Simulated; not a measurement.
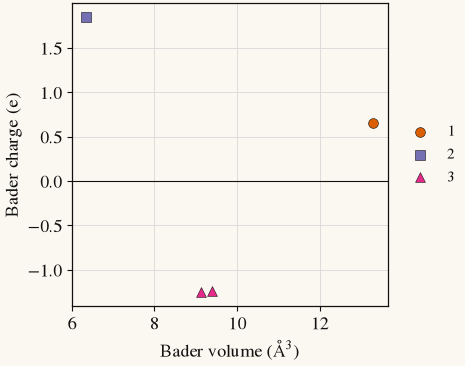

Bader charges of the atoms (positive: electrons lost), against the volumes of their basins.

Structure: CrFeO2, space group P1 (No. 1), 4 atoms in the cell, a cell with substituted atoms; a = 2.79 Å, b = 2.76 Å, c = 5.92 Å, α = 103.28°, β = 90.17°, γ = 119.81°.

Level of theory: DFT with r2SCAN, PAW plane waves, Ueff = 4.2 eV on Cr d; Ueff = 4.66 eV on Fe d; intersite V = 1.32 eV between Cr d and O p, spin-polarised, 7×8×3 k mesh, 500 eV cutoff.

Which number is which element?

1 is Fe; 2 is Cr; 3 is O. The Bader charges are Cr +1.84 e, Fe +0.65 e and O −1.25 e.

The structure was built from a prototype or by substitution, so it need not be a known phase. The cell is at 62 GPa in this functional.

Cost: the run behind this (4 atoms in its input) took 1.7 min of wall time on one thread (processor not recorded). The program was a development build.
